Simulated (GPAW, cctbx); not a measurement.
# Structure factors of LiNbO₃ by PBE, LDA, RPBE and r²SCAN

LiNbO₃ in the trigonal space group R3c, with a = 5.194 Å and c = 13.991 Å. The same cell was run with PBE, LDA, RPBE and r²SCAN in GPAW, and the bars show how far three structure factors of the conventional cell lie from those by PBE. The geometry is the one relaxed with PBE. Core electrons are frozen as in free atoms, for r²SCAN as in those by PBE.

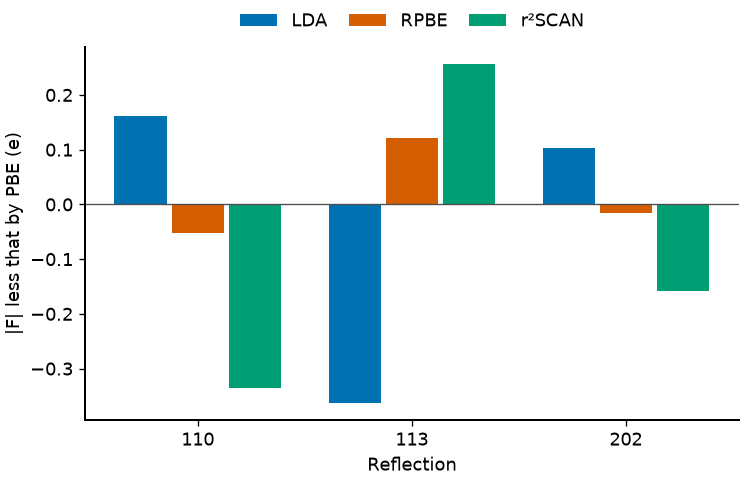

| functional | F(110) (e) | F(113) (e) | F(202) (e) |
| --- | --- | --- | --- |
| PBE | 154.545 | 78.588 | 140.738 |
| LDA | 154.706 | 78.225 | 140.841 |
| RPBE | 154.493 | 78.710 | 140.722 |
| r²SCAN | 154.210 | 78.844 | 140.580 |

The largest difference is −0.363 e, by LDA on 113. For comparison, bonding itself changes |F| of 113 by 3.957 e with PBE, so the choice of functional is a small correction to it.

Values given without a source come from calculations.

Run times and hardware (LiNbO3), on shared hosts:

| program | run | level | atoms | k-mesh | cutoff | hardware | runs | wall time |
| --- | --- | --- | --- | --- | --- | --- | --- | --- |
| GPAW | SCF and density | PBE | 10 | 5×5×5 | 550 eV | 8 MPI ranks of Arm Neoverse V2 | 1 | 17 s |
| GPAW | SCF and density | LDA | 10 | 5×5×5 | 550 eV | 8 MPI ranks of Arm Neoverse V2 | 1 | 18 s |
| GPAW | SCF and density | RPBE | 10 | 5×5×5 | 550 eV | 8 MPI ranks of Arm Neoverse V2 | 1 | 21 s |
| cctbx | structure factors | – | – | – | – | 1 thread of Arm Neoverse V2 | 2 | 0.29 to 0.44 s each |
| GPAW | SCF and density | r2SCAN | 10 | 5×5×5 | 550 eV | 8 MPI ranks of Arm Neoverse V2 | 1 | 46 s |

Each time is that of one step. Some steps read the files of earlier runs, which need not all be listed here.
